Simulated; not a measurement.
# Electronic density of states of glassy 65SiO₂-10Al₂O₃-25Li₂O (mol %)

Glassy 65SiO₂-10Al₂O₃-25Li₂O (mol %). The cell has 128 atoms. It was melted and quenched with a classical force field, then relaxed with the functional used here. A PBE calculation by the program (a plane-wave cutoff of 420 eV and the Γ point alone). The curves show what each element contributes.

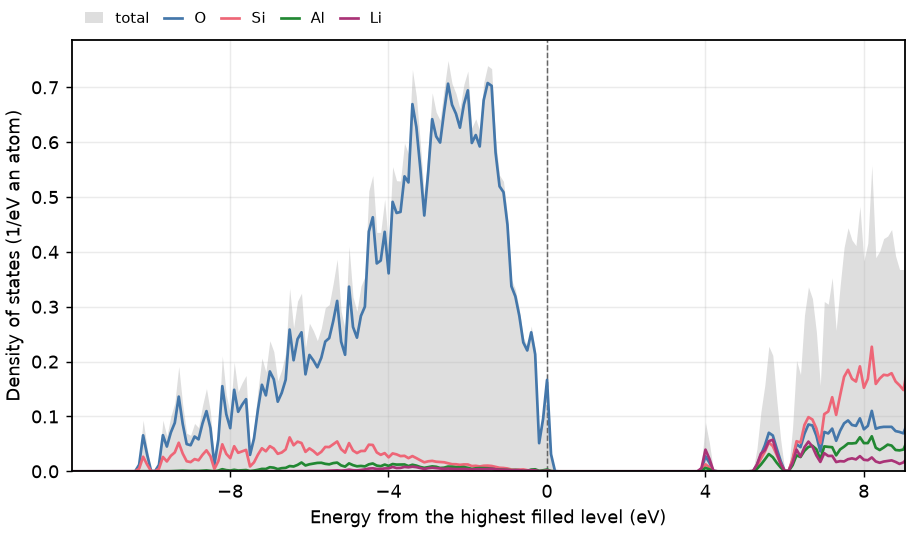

The gap between the highest filled and the lowest empty level is 4.0 eV. Only the Γ point was run; other k-points may narrow this a little. The uppermost 1.5 eV of filled states are almost all O p. Above the gap the curves fall short of the total, since atomic orbitals describe the empty states only in part. The lone peak at 4.0 eV is a single level: the Γ point catches only the bottom of that band, and more k-points would fill the empty stretch above it. PBE as a rule gives too small a gap. This cell is one sample of the disorder; single levels at the edges of the gap, and with them its width, differ from sample to sample.

The run (SCF and DOS, PBE, Li10Al4Si13O37, 128 atoms, k-mesh 1×1×1, cutoff 420 eV) took 25 s on 4 threads of Arm Neoverse V2, shared host.
